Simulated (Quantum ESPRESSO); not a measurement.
# The band structure of CdCl₂

A single layer of CdCl₂ with a hexagonal cell, 2.9 Å from its lowest to its highest nuclei; a = 3.905 Å in the plane. The plot shows bands taken from a PBE calculation by Quantum ESPRESSO (a plane-wave cutoff of 1279 eV). Dots are the computed points. Zero is the top of the valence band.

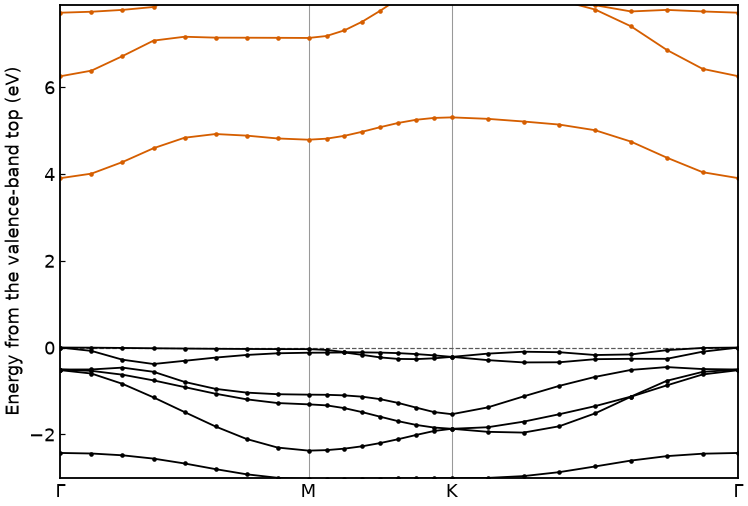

Both band edges lie at Γ on this path. The gap is 3.90 eV and direct on this path, to within 0.01 eV. Gaps from PBE tend to fall short of measured ones, often by a third or more. The run leaves out spin–orbit coupling, which splits some of these bands by up to a few tenths of an eV.

```
point  highest filled (eV)  lowest empty (eV)  difference (eV)
    Γ                 0.00               3.90             3.90
    M                −0.04               4.79             4.83
    K                −0.21               5.30             5.52
```

Measured cost of this study's runs, whether or not they are used above (Quantum ESPRESSO's pw.x, PBE, CdCl2, 3 atoms, cutoff 94 Ry), all on 4 MPI ranks of Arm Neoverse V1, shared host:

| run | k-mesh | wall time |
| --- | --- | --- |
| SCF | 9×9×1 | 36 s |
| bands at fixed density | – | 25 s |

Each time is that of one step. Some steps read the files of earlier runs, which need not all be listed here.

[This study's Quantum ESPRESSO runs used version 7.5.]
